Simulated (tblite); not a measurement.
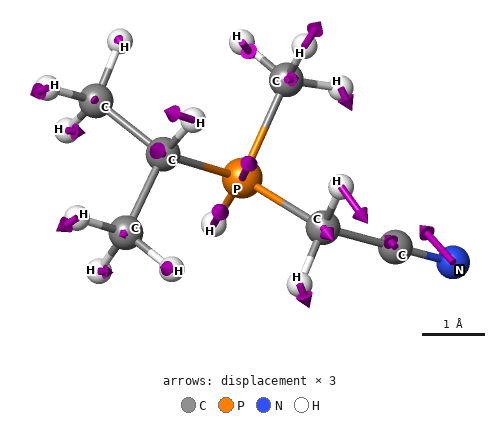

This is a relaxation of C₆H₁₃NP (charge +1). The starting structure is drawn; purple arrows show the displacements, 3 times their true length. The two geometries are superimposed by the best rigid fit.

The picture is a ball-and-stick view, seen at a tilt.

The calculation used GFN2-xTB geometry optimisation, gas phase in tblite. 

**What happened in the run?**

The N atom moves most after the best rigid fit: 0.35 Å. By element the largest moves are N 0.35 Å, H 0.28 Å, P 0.26 Å, C 0.15 Å. Some distances before and after: C–N 1.163 → 1.140 Å, C–C 1.471 → 1.448 Å, C–C 1.508 → 1.528 Å, C–P 1.814 → 1.828 Å. Among the angles between lasting bonds that change: C–P–C 104.0° → 114.1°, C–P–H 114.4° → 105.9°, C–P–H 116.0° → 107.6°. Over 62 geometry steps the energy falls by 0.322 eV.

Time and hardware: the GFN2-xTB geometry optimisation behind this (21 atoms in its input) took 0.49 s on one thread of Arm Neoverse V1, with a peak memory of 0.18 GiB. The host was shared with other jobs.
